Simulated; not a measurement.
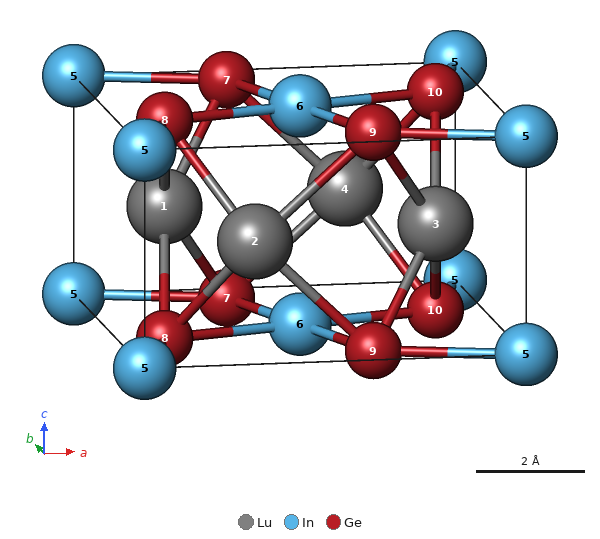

**Figure 1.** The structure as given in the input (ball-and-stick view of the cell of the calculation, seen slightly off an axis; atoms are numbered from 1 in the order of the input). Near neighbours in the crystal (not all of them lie inside the picture): Lu has 6 Ge at 2.89 to 3.01 Å; In has 4 Ge at 2.85 Å; Ge has 1 Ge at 2.49 Å, 2 In at 2.85 Å and 6 Lu at 2.89 to 3.01 Å.

## Lu$_{2}$InGe$_{2}$: single-point calculation

- system: Lu$_{2}$InGe$_{2}$ (P4/mbm, 10 atoms in the cell)
- method: DFT, LDA, plane waves, PAW, no spin polarisation

The structure is a generated one, with these elements put on the sites of a known structure type; it need not be a known phase. Figures and captions count atoms from 1; the log counts them from 0 in places.

Input
```yaml
crystal:
  lattice:
    - [7.191113, 0.0, 0.0]
    - [0.0, 7.191113, 0.0]
    - [0.0, 0.0, 4.122804]
  atoms:
    - { symbol: Lu, position: [0.17773, 0.67773, 0.5] }
    - { symbol: Lu, position: [0.32227, 0.17773, 0.5] }
    - { symbol: Lu, position: [0.82227, 0.32227, 0.5] }
    - { symbol: Lu, position: [0.67773, 0.82227, 0.5] }
    - { symbol: In, position: [0.0, 0.0, 0.0] }
    - { symbol: In, position: [0.5, 0.5, 0.0] }
    - { symbol: Ge, position: [0.37749, 0.87749, 0.0] }
    - { symbol: Ge, position: [0.12251, 0.37749, 0.0] }
    - { symbol: Ge, position: [0.62251, 0.12251, 0.0] }
    - { symbol: Ge, position: [0.87749, 0.62251, 0.0] }
  symmetry: { tolerance: 0.0003 }
kpoints:
  mp_grid: { grid: [3, 3, 5], shift: [0, 0, 0] }
magnetization:
  spin_polarized: false
scf:
  occupations: { method: fermi_dirac }
hamiltonian:
  pseudopotentials: { kind: paw }
  xc: lda
basis:
  ecutwfc: 420
output:
  forces: true
  stress: true
  eigenvalues: true
```

Hardware: 1 thread of Intel Xeon @ 2.90GHz (Ice Lake), 128 GiB of memory available, shared host.

Run as:
```bash
dft run input.yaml --threads 1 --pin off --max-ram 2560MiB --backend cpu --events-out ev --progress --plain --runs-dir out
```

Output
```
Engine: dft, x86_64-unknown-linux-gnu
Pseudopotentials: kind: paw
Pseudopotential: Lu, paw, valence charge 25, recommended cutoff 420 eV (normal), Lu.paw
Pseudopotential: In, paw, valence charge 13, recommended cutoff 420 eV (normal), In.paw
Pseudopotential: Ge, paw, valence charge 14, recommended cutoff 420 eV (normal), Ge.paw
Functional definition: SPW92
  exchange = slater_x
  correlation = pw_c
Crystal: 10 atoms, lattice volume = 213.199 Å³
Basis set: ecut = 420 eV, 4149 PW (Γ)
Bands: 110, of which v1, the nominal top of the filled ones, is band 91 counted from 1 (90 counted from 0)
Symmetry: 16 space group operations
Space group: P4/mbm (ITA 127), of the structure as read, at distance tolerance 1.8e-3 Å
k-points: 9 of 45
Non-local potential: Lu, projectors of the file, l = 0: 3, l = 1: 2, l = 2: 2, l = 3: 3
Non-local potential: In, projectors of the file, l = 0: 2, l = 1: 2, l = 2: 2, l = 3: 2
Non-local potential: Ge, projectors of the file, l = 0: 2, l = 1: 2, l = 2: 3, l = 3: 1
PAW form: soft (Blöchl's): semilocal exchange-correlation on the pseudo side does not see the compensation charge
PAW frozen core: Lu, regenerated for the run's functional, and the local potential with it (the file was generated under x = pbe(κ = 0.804, μ = 0.2195149727645171), c = pbe(β = 0.06672455060314922))
PAW frozen core: In, regenerated for the run's functional, and the local potential with it (the file was generated under x = pbe(κ = 0.804, μ = 0.2195149727645171), c = pbe(β = 0.06672455060314922))
PAW frozen core: Ge, regenerated for the run's functional, and the local potential with it (the file was generated under x = pbe(κ = 0.804, μ = 0.2195149727645171), c = pbe(β = 0.06672455060314922))
PAW one-centre angular grid: Lu, 590 points (default); XC on 64 Gauss nodes
PAW one-centre angular grid: In, 590 points (default); XC on 64 Gauss nodes
PAW one-centre angular grid: Ge, 590 points (default); XC on 64 Gauss nodes
Initial density: superposition of atomic densities (neutral atoms: chi_scale 0, normalization atom), corrected by the library's trained network
Initial wavefunctions: pseudopotential atomic-orbital guess
Functional: x = slater, c = lda
SCF iter   1: F=—  HF=-85755.954395 eV  |F-HF|=—  |Δ(HF+E_count)|=         —  Δρ=6.41e-3  dr2=4.37e-2  ethr=1.77e-3  ⟨swp⟩=6.3  Hψ=3970  notcnv=0  defer=8
preconditioner: auto → Resta (q_TF=auto, 2.657 Å⁻¹)  ε∞=5.2  [insulator: Δε(μ)=0.261 eV  Ē_g=16.461 eV  σ=0.100 eV  W_gap=0.57  n_scr=70 (ndim 8)  ℏωp=33.5 eV  f_vac=0.000  D(μ)=2.79/eV (n_scr^D=10)  ε∞_Penn≈5.2]
SCF iter   2: F=—  HF=-85755.932191 eV  |F-HF|=—  |Δ(HF+E_count)|=   2.22e-2  Δρ=3.23e-3  dr2=1.33e-2  ethr=2.40e-5  ⟨swp⟩=2.4  Hψ=2075  notcnv=0  defer=11
SCF iter   3: F=—  HF=-85755.931674 eV  |F-HF|=—  |Δ(HF+E_count)|=   5.17e-4  Δρ=1.19e-3  dr2=2.55e-3  ethr=7.31e-6  ⟨swp⟩=2.0  Hψ=1780  notcnv=0  defer=6
automatic band count: iteration 3 solves 109 bands in place of 110: the levels show a gap, and the empty bands left out lie too high to hold charge; the band table lists the bands solved (type scf.n_extra_bands for more)
SCF iter   4: F=—  HF=-85755.929607 eV  |F-HF|=—  |Δ(HF+E_count)|=   2.07e-3  Δρ=5.25e-4  dr2=5.46e-4  ethr=1.40e-6  ⟨swp⟩=3.0  Hψ=2496  notcnv=0  defer=6
SCF iter   5: F=—  HF=-85755.929451 eV  |F-HF|=—  |Δ(HF+E_count)|=   1.56e-4  Δρ=1.88e-4  dr2=7.90e-5  ethr=3.00e-7  ⟨swp⟩=2.0  Hψ=1876  notcnv=0  defer=5
SCF iter   6: F=—  HF=-85755.929168 eV  |F-HF|=—  |Δ(HF+E_count)|=   2.83e-4  Δρ=4.44e-5  dr2=5.41e-6  ethr=4.34e-8  ⟨swp⟩=2.0  Hψ=1792  notcnv=0  defer=5
SCF iter   7: F=—  HF=-85755.929168 eV  |F-HF|=—  |Δ(HF+E_count)|=   7.57e-7  Δρ=1.58e-5  dr2=4.53e-7  ethr=2.97e-9  ⟨swp⟩=2.4  Hψ=2071  notcnv=0  defer=5
SCF iter   8: F=—  HF=-85755.929168 eV  |F-HF|=—  |Δ(HF+E_count)|=   3.75e-8  Δρ=7.10e-6  dr2=8.40e-8  ethr=5.49e-11  ⟨swp⟩=11.4  Hψ=6411  notcnv=0
SCF iter   9: F=-85755.929168 eV  HF=-85755.929168 eV  |F-HF|=9.46e-9  |Δ(HF+E_count)|=   1.24e-7  Δρ=1.88e-6  dr2=4.87e-9  ethr=4.62e-11  ⟨swp⟩=6.2  Hψ=4601  notcnv=0
SCF 1 converged in 9 iterations: F = -85755.929168 eV  dr2 = 4.87e-9
  greatest PAW one-centre occupation: 0.998 electrons in one spin orbital (limit 2), on the Ge atom at site 8 (counted from 0), in its partial waves of l = 2
SCF converged after 9 iterations
Free energy (F): -85755.929168 eV
Harris-Foulkes:  -85755.929168 eV  (|F-HF|=9.46e-9)
Internal energy: -85755.823146 eV  (E = F + TS)
E sigma→0 (E₀):  -85755.876157 eV
Entropy (-TS):   -0.106021 eV (-10.602 meV/atom)
Fermi energy:    14.240876 eV
--- Per-component energies (eV) ---
  E_band       = -254.842018
  E_kinetic    = 2621.896658
  E_local      = -37048.052673  (includes V_loc(G=0)·N_el)
  E_nonlocal   = 4772.569886
  E_hartree    = 15695.949359
  E_xc         = -1601.376152
  E_vxc        = -1504.515031  (∫ρ·V_xc dr)
  E_paw        = -44337.414768  (= ΣΔE_a)
  E_vpaw       = -488.642601  (= ΣTr[D̂ρ^β])
  E_aug_tail   = 0.001213  (compensation charges beyond the density's cutoff)
  E_ewald      = -25876.873587
  E_core_change = 17.476917  (= ΣΔE_core)
  E_smearing   = -0.106021  (= −TS)
  E_closure    = -0.000000  (closes the sum)
  Σ components = -85755.929168   (vs F -85755.929168, Δ=0.00e0)
--- Forces (eV/Å), atoms counted from 1 ---
  atom   1  Lu     0.01568288     0.01568288     0.00000000
  atom   2  Lu    -0.01568288     0.01568288     0.00000000
  atom   3  Lu    -0.01568288    -0.01568288     0.00000000
  atom   4  Lu     0.01568288    -0.01568288     0.00000000
  atom   5  In     0.00000000    -0.00000000     0.00000000
  atom   6  In     0.00000000     0.00000000     0.00000000
  atom   7  Ge    -0.07110016    -0.07110016     0.00000000
  atom   8  Ge     0.07110016    -0.07110016     0.00000000
  atom   9  Ge     0.07110016     0.07110016     0.00000000
  atom  10  Ge    -0.07110016     0.07110016     0.00000000
  max |Σ_I F_I| component: 1.39e-17 eV/Å
--- Stress (GPa, compression-positive) ---
       -3.795371       0.000000       0.000000
        0.000000      -3.795371       0.000000
        0.000000       0.000000      -6.208095
  P = ⅓ Tr σ = -4.5996 GPa (-45.996 kbar)
--- Band table (eV; the first three rows and the last of 9) ---
  k-point 0: bands = ["-42.3595", "-42.3535", "-42.3535", "-42.3530", "-13.1499", "-13.1489", "-13.1251", "-13.1251", "-13.0582", "-13.0428", "-13.0425", "-13.0425", "-13.0341", "-13.0177", "-12.9655", "-12.9655", "-10.5253", "-10.5211", "-10.4564", "-10.4564", "-10.4109", "-10.3905", "-10.3751", "-10.3750", "-10.3636", "-10.3636", "-10.3521", "-10.3521", "-10.3499", "-10.3480", "-10.3466", "-10.3406", "-10.3184", "-10.3184", "-10.2817", "-10.2817", "-0.6278", "-0.5737", "-0.5415", "-0.5148", "-0.5100", "-0.4763", "-0.4755", "-0.4755", "-0.4660", "-0.4660", "2.6294", "4.4128", "5.7017", "5.7017", "7.2497", "8.2146", "8.7411", "8.7411", "8.7771", "8.7802", "8.7850", "8.7857", "8.7857", "8.7874", "8.7879", "8.7892", "8.7905", "8.7916", "8.7916", "8.7943", "8.7943", "8.7958", "8.8021", "8.8021", "8.8088", "8.8088", "8.8106", "8.8109", "8.8123", "8.8234", "8.8297", "8.8364", "8.8364", "8.8716", "9.7178", "9.7178", "10.1104", "11.5333", "12.8451", "12.8845", "13.5137", "13.5216", "13.5216", "13.7810", "13.7810", "13.8894", "14.1082", "15.2547", "15.5626", "15.8258", "15.8258", "16.6206", "17.0163", "17.1346", "17.1346", "17.3594", "17.3978", "17.3978", "17.7998", "17.9876", "17.9876", "18.6587", "18.6646"]
  k-point 1: bands = ["-42.3592", "-42.3533", "-42.3533", "-42.3527", "-13.1477", "-13.1435", "-13.1229", "-13.1229", "-13.0811", "-13.0591", "-13.0591", "-13.0575", "-13.0327", "-13.0202", "-12.9650", "-12.9650", "-10.5239", "-10.5209", "-10.4557", "-10.4557", "-10.4036", "-10.3980", "-10.3756", "-10.3751", "-10.3643", "-10.3643", "-10.3512", "-10.3512", "-10.3483", "-10.3463", "-10.3457", "-10.3410", "-10.3195", "-10.3195", "-10.2809", "-10.2809", "-0.6296", "-0.5725", "-0.5353", "-0.5176", "-0.4895", "-0.4786", "-0.4786", "-0.4761", "-0.4761", "-0.4579", "2.9553", "4.3984", "5.8776", "5.8776", "7.3232", "8.2993", "8.7627", "8.7627", "8.7720", "8.7723", "8.7828", "8.7868", "8.7868", "8.7886", "8.7895", "8.7909", "8.7916", "8.7916", "8.7925", "8.7939", "8.7939", "8.7944", "8.8069", "8.8069", "8.8114", "8.8138", "8.8138", "8.8143", "8.8143", "8.8232", "8.8242", "8.8316", "8.8316", "8.9212", "9.8614", "9.8614", "10.4388", "10.4509", "11.4169", "12.5585", "12.5585", "13.0824", "13.1242", "13.7591", "14.6050", "14.6050", "15.0129", "15.5000", "15.6360", "15.6360", "15.6595", "16.0068", "16.0068", "16.5353", "17.4813", "17.4813", "17.5613", "17.5998", "17.6549", "18.2832", "18.2832", "18.4952", "18.7476"]
  k-point 2: bands = ["-42.3587", "-42.3528", "-42.3528", "-42.3523", "-13.1459", "-13.1332", "-13.1194", "-13.1194", "-13.1177", "-13.0858", "-13.0858", "-13.0813", "-13.0304", "-13.0242", "-12.9641", "-12.9641", "-10.5214", "-10.5205", "-10.4544", "-10.4544", "-10.4099", "-10.3917", "-10.3763", "-10.3750", "-10.3635", "-10.3635", "-10.3538", "-10.3538", "-10.3458", "-10.3457", "-10.3421", "-10.3419", "-10.3191", "-10.3191", "-10.2798", "-10.2798", "-0.6326", "-0.5706", "-0.5257", "-0.5221", "-0.4947", "-0.4947", "-0.4808", "-0.4808", "-0.4565", "-0.4280", "3.6368", "4.3669", "6.1663", "6.1663", "7.4630", "8.2898", "8.5988", "8.7628", "8.7740", "8.7740", "8.7810", "8.7827", "8.7827", "8.7864", "8.7885", "8.7902", "8.7926", "8.7966", "8.7966", "8.8029", "8.8029", "8.8115", "8.8132", "8.8143", "8.8143", "8.8173", "8.8182", "8.8190", "8.8204", "8.8265", "8.8265", "8.8298", "8.8342", "8.8342", "9.1075", "10.3325", "10.3325", "10.9956", "11.5010", "11.5010", "11.5155", "12.2701", "12.3278", "14.3750", "14.3790", "14.9401", "14.9401", "15.0195", "15.0195", "15.4313", "15.5629", "16.0773", "16.0773", "16.5644", "17.3709", "17.6588", "17.6588", "17.7927", "18.0243", "18.1858", "18.1858", "18.7894", "18.9822"]
  k-point 8: bands = ["-42.3566", "-42.3550", "-42.3528", "-42.3522", "-13.1306", "-13.1259", "-13.1055", "-13.0968", "-13.0957", "-13.0866", "-13.0839", "-13.0824", "-13.0645", "-13.0464", "-12.9810", "-12.9738", "-10.5208", "-10.5206", "-10.4553", "-10.4552", "-10.4035", "-10.3990", "-10.3750", "-10.3748", "-10.3643", "-10.3642", "-10.3538", "-10.3533", "-10.3444", "-10.3435", "-10.3435", "-10.3425", "-10.3195", "-10.3190", "-10.2799", "-10.2798", "-0.6054", "-0.5897", "-0.5247", "-0.5239", "-0.4961", "-0.4925", "-0.4835", "-0.4801", "-0.4427", "-0.4356", "3.8985", "4.0968", "5.6875", "5.8014", "8.5572", "8.5855", "8.7653", "8.7664", "8.7700", "8.7711", "8.7805", "8.7811", "8.7826", "8.7897", "8.7907", "8.7907", "8.7918", "8.7955", "8.7971", "8.8003", "8.8050", "8.8072", "8.8084", "8.8118", "8.8158", "8.8176", "8.8195", "8.8213", "8.8246", "8.8248", "8.8323", "8.8333", "9.1825", "9.2054", "9.2473", "10.0234", "10.6294", "10.6664", "11.0792", "11.3621", "11.4732", "11.9690", "12.3958", "12.5935", "13.7292", "14.5103", "14.7083", "15.2213", "15.3508", "15.4278", "15.5588", "15.7718", "16.9382", "17.2692", "17.4346", "17.5576", "18.0688", "18.1611", "18.5495", "18.6593", "18.7846", "18.8574", "18.9847"]
```

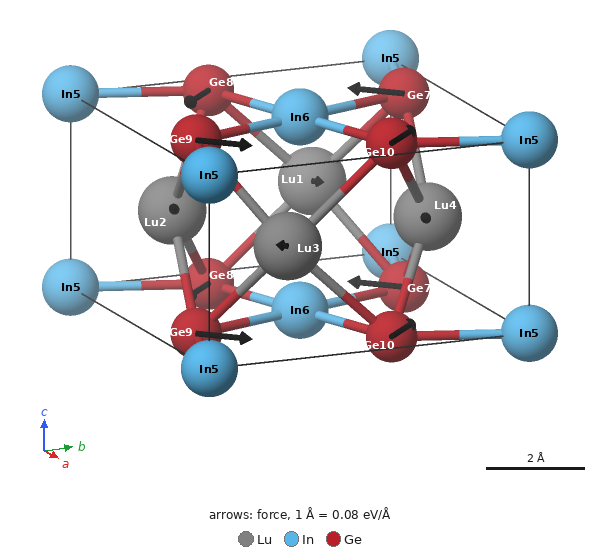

**Figure 2.** Forces on the atoms as black arrows (ball-and-stick view of the cell of the calculation, seen slightly off an axis; atoms are numbered from 1 in the order of the input). The largest act on all 4 Ge atoms (0.10 eV/Å). The geometry is not a stationary point of this energy.

Summary

| quantity | value |
| --- | --- |
| outcome | converged |
| space group (tolerance 0.01 Å) | P4/mbm (127) |
| electrons treated | 182 |
| free energy | −85755.9292 eV |
| Fermi energy | 14.241 eV |
| pressure | −4.60 GPa |
| largest force (length of the vector) | 0.101 eV/Å |
| wall time | 18 s |
| peak memory | 0.71 GiB |
